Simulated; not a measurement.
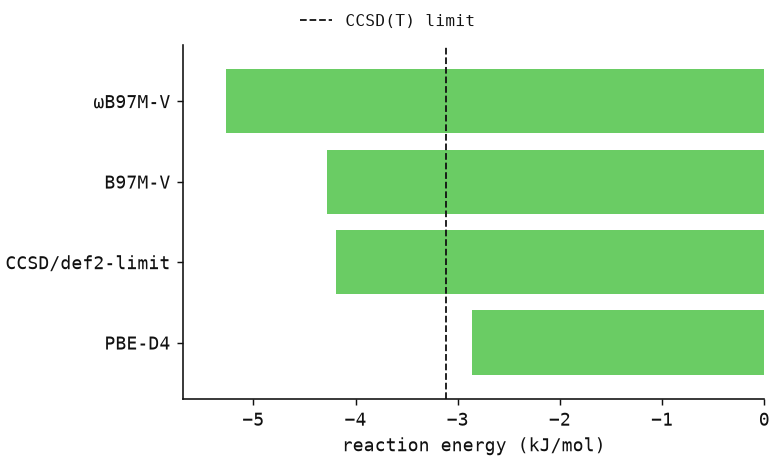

Electronic reaction energy of CH₆OSeSn (C[O][SnH2][SeH]) + BSiH₄OF (B[SiH](O)F) → CH₆BFOSi (B[SiH](F)OC) + SnH₄SeO ([OH][SnH2][SeH]) (SMILES in brackets) at several levels (functionals in def2-TZVPP unless a basis is named), isolated molecules at PBE0-D4 triple-zeta geometries, minima by their frequencies, no zero-point or thermal terms. The line is frozen-core CCSD(T) at the basis limit (MP2 extrapolated from triple and quadruple zeta, plus CCSD(T) less MP2 in a smaller set). Core potentials past Kr.

**What do zero-point energy and temperature add?**

Zero-point change 0.0 kJ/mol; at 298.15 K and 1 bar the CCSD(T) limit plus thermal terms gives an enthalpy of reaction of −2.6 and a free energy of −4.7 kJ/mol (harmonic PBE0-D4 modes, ideal gas).

**Give the values.**

```csv
level,kJ/mol,less CCSD(T) limit
ωB97M-V,−5.3,−2.2
B97M-V,−4.3,−1.2
CCSD/def2-limit,−4.2,−1.1
PBE-D4,−2.9,0.3
CCSD(T) limit,−3.1,0.0
```

Note: no scalar relativity up to krypton; outer-core shells are correlated without core-valence functions, which makes the correlated values less sure; spin-orbit coupling is left out, and with Sn it can shift these values; one conformer of each flexible molecule.
